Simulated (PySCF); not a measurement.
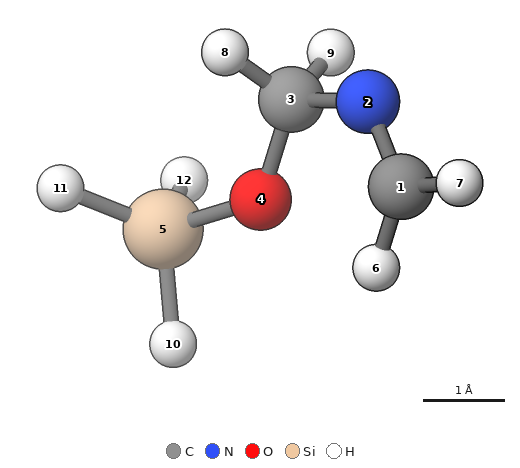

The starting structure (ball-and-stick view, seen at a tilt; atoms are numbered from 1 in the order of the input). Bond lengths as drawn: C–H 1.07 to 1.12 Å, C–N 1.25 to 1.43 Å, C–O 1.37 Å, H–Si 1.44 to 1.47 Å and O–Si 1.66 Å.

## Run report: C2H7NOSi, geometry relaxation

- system: C2H7NOSi
- method: PBE0-D3(BJ)/def2-SVP geometry optimisation, gas phase (PySCF 2.14.0)

It belongs to a series of runs on one base structure; here: H on C replaced by OSiH3.

**The input**
```
{"job": {"xc": "PBE0", "basis": "def2-SVP", "d3": "d3bj", "grid": 1, "shake": 0.01, "kind": "geom"}, "charge": 0, "multiplicity": 1}
C      2.305540     0.325060     0.507560
N      1.604870    -0.232050     1.385050
C      0.183110    -0.373090     1.281430
O     -0.335400     0.192450     0.146080
Si    -1.887540     0.062260    -0.416150
H      1.867140     0.794850    -0.406450
H      3.362100     0.415170     0.652690
H      0.006760    -1.443370     1.334850
H     -0.227790     0.093590     2.212490
H     -1.764080     0.864450    -1.603950
H     -2.237330    -1.336560    -0.648490
H     -2.837700     0.608970     0.570030
```

The first line tells a small driver script what to run in PySCF; the rest is the geometry in Å.

Machine: 1 CPU thread, shared host.

Launch command:
```bash
OMP_NUM_THREADS=1 python <driver script> task.json out
```

**The program's output**
```
step   0  E = -499.26871742  max force = 0.025570
step   1  E = -499.27434737  max force = 0.007505
step   2  E = -499.27465136  max force = 0.002594
step   3  E = -499.27472406  max force = 0.001750
step   4  E = -499.27474202  max force = 0.000691
step   5  E = -499.27474633  max force = 0.000554
step   6  E = -499.27475105  max force = 0.000247
optimisation converged
```

**Trajectory as extended XYZ (Å, eV, eV/Å), 7 frames, from step=0 to step=6**
```
12
Properties=species:S:1:pos:R:3:forces:R:3 step=0 energy=-13585.79380
C     2.3055    0.3251    0.5076   -1.3149   0.6391  -0.9232
N     1.6049   -0.2321    1.3850   -0.1326  -0.5767   0.8825
C     0.1831   -0.3731    1.2814    1.1559   0.7648   0.6638
O    -0.3354    0.1925    0.1461   -0.0855   0.1788  -0.2891
Si   -1.8875    0.0623   -0.4162    0.3910   0.1415   0.5436
H     1.8671    0.7948   -0.4064    0.1773  -0.2309   0.2308
H     3.3621    0.4152    0.6527    1.0812  -0.0092   0.1482
H     0.0068   -1.4434    1.3349   -0.3338  -0.7340   0.0538
H    -0.2278    0.0936    2.2125   -0.0202  -0.1899  -0.3139
H    -1.7641    0.8645   -1.6039   -0.3807   0.4468  -0.9555
H    -2.2373   -1.3366   -0.6485   -0.2010  -0.6292  -0.2326
H    -2.8377    0.6090    0.5700   -0.3366   0.1989   0.1915
12
Properties=species:S:1:pos:R:3:forces:R:3 step=1 energy=-13585.94700
C     1.7211    0.1374    0.8258    0.3859  -0.1077   0.0949
N     1.0185   -0.4743    1.6790    0.0267   0.0794  -0.0906
C    -0.3567   -0.6974    1.4122   -0.3698  -0.2699  -0.2623
O    -0.8254   -0.1415    0.2037    0.1720  -0.0150   0.1228
Si   -2.3706   -0.2209   -0.4132    0.0302  -0.0631   0.0102
H     1.3245    0.5051   -0.1299   -0.0730   0.0996  -0.0958
H     2.7978    0.2836    1.0284   -0.2161   0.0134   0.0104
H    -0.5138   -1.8007    1.4152    0.0454   0.1826  -0.0106
H    -0.9371   -0.3003    2.2624   -0.0200   0.0937   0.1183
H    -2.3885    0.5613   -1.6816    0.0681  -0.0149   0.0533
H    -2.7434   -1.6438   -0.6959   -0.0328   0.0309   0.0303
H    -3.3534    0.3656    0.5497   -0.0167  -0.0289   0.0190
12
Properties=species:S:1:pos:R:3:forces:R:3 step=2 energy=-13585.95527
C     1.7316    0.1316    0.8192   -0.0628   0.1334   0.1253
N     1.0166   -0.4893    1.6563    0.0563  -0.0409  -0.0260
C    -0.3642   -0.7070    1.3977   -0.0768  -0.0157  -0.1299
O    -0.8222   -0.1551    0.1906    0.0850   0.0121   0.0435
Si   -2.3727   -0.2294   -0.4079   -0.0362  -0.0020  -0.0239
H     1.3389    0.5541   -0.1206   -0.0045  -0.0565  -0.0273
H     2.7937    0.2942    1.0531   -0.0024  -0.0497  -0.0272
H    -0.5273   -1.8038    1.4071    0.0143   0.0230   0.0163
H    -0.9325   -0.2922    2.2533    0.0283   0.0161   0.0127
H    -2.3738    0.5420   -1.6797    0.0155  -0.0016   0.0038
H    -2.7726   -1.6472   -0.6705   -0.0124   0.0017   0.0211
H    -3.3426    0.3762    0.5573   -0.0043  -0.0200   0.0117
12
Properties=species:S:1:pos:R:3:forces:R:3 step=3 energy=-13585.95725
C     1.7282    0.1445    0.8276   -0.0900  -0.0184  -0.0510
N     1.0145   -0.4900    1.6545    0.0535  -0.0372   0.0347
C    -0.3653   -0.7092    1.3893   -0.0106   0.0728  -0.0080
O    -0.8176   -0.1552    0.1840    0.0414   0.0071   0.0006
Si   -2.3713   -0.2309   -0.4065   -0.0487   0.0107  -0.0177
H     1.3347    0.5552   -0.1182    0.0227   0.0004   0.0259
H     2.7927    0.2909    1.0535    0.0308   0.0225   0.0159
H    -0.5270   -1.8044    1.3993   -0.0026  -0.0299   0.0120
H    -0.9307   -0.2915    2.2468    0.0050  -0.0137  -0.0171
H    -2.3707    0.5367   -1.6797   -0.0031   0.0008  -0.0079
H    -2.7784   -1.6481   -0.6583   -0.0005  -0.0071   0.0088
H    -3.3361    0.3759    0.5634    0.0022  -0.0080   0.0037
12
Properties=species:S:1:pos:R:3:forces:R:3 step=4 energy=-13585.95773
C     1.7280    0.1456    0.8294    0.0189   0.0022  -0.0176
N     1.0163   -0.4956    1.6524   -0.0087   0.0045   0.0051
C    -0.3638   -0.7103    1.3830   -0.0205  -0.0011   0.0074
O    -0.8153   -0.1558    0.1778    0.0355   0.0105  -0.0083
Si   -2.3730   -0.2308   -0.4059   -0.0242  -0.0012   0.0008
H     1.3398    0.5600   -0.1162   -0.0103   0.0036   0.0148
H     2.7908    0.2988    1.0624    0.0175   0.0050  -0.0041
H    -0.5277   -1.8058    1.3938   -0.0085  -0.0150   0.0041
H    -0.9288   -0.2926    2.2400   -0.0026  -0.0041  -0.0032
H    -2.3783    0.5302   -1.6832   -0.0013  -0.0017  -0.0003
H    -2.7835   -1.6494   -0.6457    0.0023  -0.0031   0.0014
H    -3.3313    0.3798    0.5680    0.0018   0.0004   0.0000
12
Properties=species:S:1:pos:R:3:forces:R:3 step=5 energy=-13585.95785
C     1.7285    0.1486    0.8314    0.0140   0.0229   0.0063
N     1.0185   -0.5011    1.6494   -0.0068  -0.0118  -0.0075
C    -0.3623   -0.7126    1.3776   -0.0074  -0.0285   0.0199
O    -0.8114   -0.1580    0.1714    0.0089   0.0144  -0.0132
Si   -2.3730   -0.2320   -0.4051   -0.0009  -0.0101   0.0122
H     1.3318    0.5767   -0.1037    0.0085   0.0010  -0.0214
H     2.7932    0.3005    1.0601   -0.0148  -0.0038  -0.0002
H    -0.5295   -1.8083    1.3895    0.0011   0.0077  -0.0036
H    -0.9276   -0.2939    2.2336   -0.0068   0.0042   0.0083
H    -2.3830    0.5193   -1.6884    0.0001  -0.0025   0.0041
H    -2.7879   -1.6519   -0.6304    0.0033   0.0011  -0.0028
H    -3.3242    0.3868    0.5704    0.0009   0.0056  -0.0022
12
Properties=species:S:1:pos:R:3:forces:R:3 step=6 energy=-13585.95798
C     1.7283    0.1516    0.8306    0.0082  -0.0020   0.0098
N     1.0185   -0.5004    1.6473   -0.0086   0.0032  -0.0079
C    -0.3624   -0.7138    1.3764    0.0107  -0.0127   0.0100
O    -0.8112   -0.1582    0.1707   -0.0035   0.0092  -0.0118
Si   -2.3739   -0.2330   -0.4032    0.0004  -0.0060   0.0071
H     1.3356    0.5785   -0.1071   -0.0046  -0.0003  -0.0044
H     2.7921    0.3040    1.0621   -0.0060  -0.0003  -0.0010
H    -0.5286   -1.8096    1.3872    0.0031   0.0050  -0.0025
H    -0.9281   -0.2963    2.2330    0.0000   0.0014   0.0025
H    -2.3849    0.5158   -1.6877   -0.0017  -0.0009   0.0005
H    -2.7891   -1.6531   -0.6255    0.0016   0.0002  -0.0011
H    -3.3233    0.3888    0.5721    0.0005   0.0032  -0.0013
```

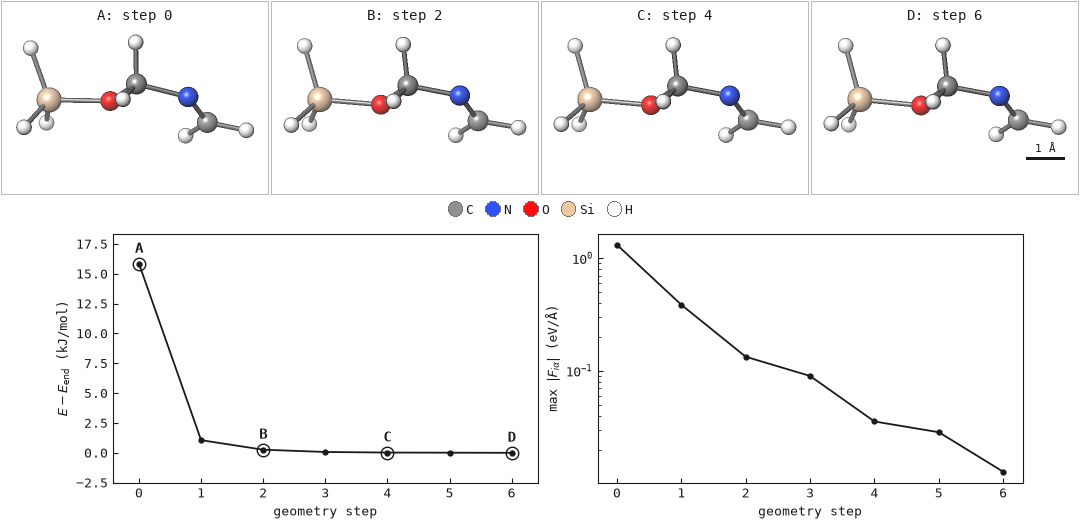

Frames of the relaxation (ball-and-stick view, seen at a tilt) above the curves, on which the letters mark them (steps are counted from 0).

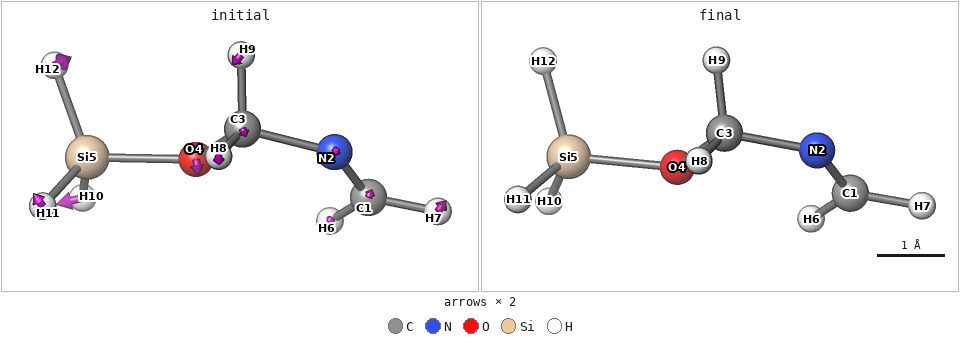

Before (left) and after (right) the relaxation, at one scale (ball-and-stick view, seen at a tilt). The pink arrows give the displacements, magnified 2 times. The largest move after the best rigid fit is that of H10, 0.21 Å. Largest moves by element: H 0.21 Å, O 0.12 Å, C 0.07 Å, N 0.06 Å, Si 0.03 Å. Among the contacts that change: Si5–H10 1.439 → 1.487 Å, Si5–H11 1.460 → 1.496 Å, C3–O4 1.370 → 1.401 Å, C1–H7 1.070 → 1.099 Å. Among the angles that change: O4–Si5–H10 99.0° → 106.4°, H10–Si5–H11 115.0° → 110.3°, C1–N2–C3 123.2° → 120.0°. After 6 geometry steps the energy has fallen by 15.8 kJ/mol. The largest force component goes from 1.3 to 0.013 eV/Å. (Atoms are counted from 1 in the order of the input.)

**Results in brief**

```csv
quantity,value
outcome,converged
total energy,−499.274751 hartree
dipole moment,1.11 D
point group,Cs
wall time,49 s
peak memory,0.46 GiB
```

Hardware: one thread of Arm Neoverse N1. The machine was shared with other jobs.
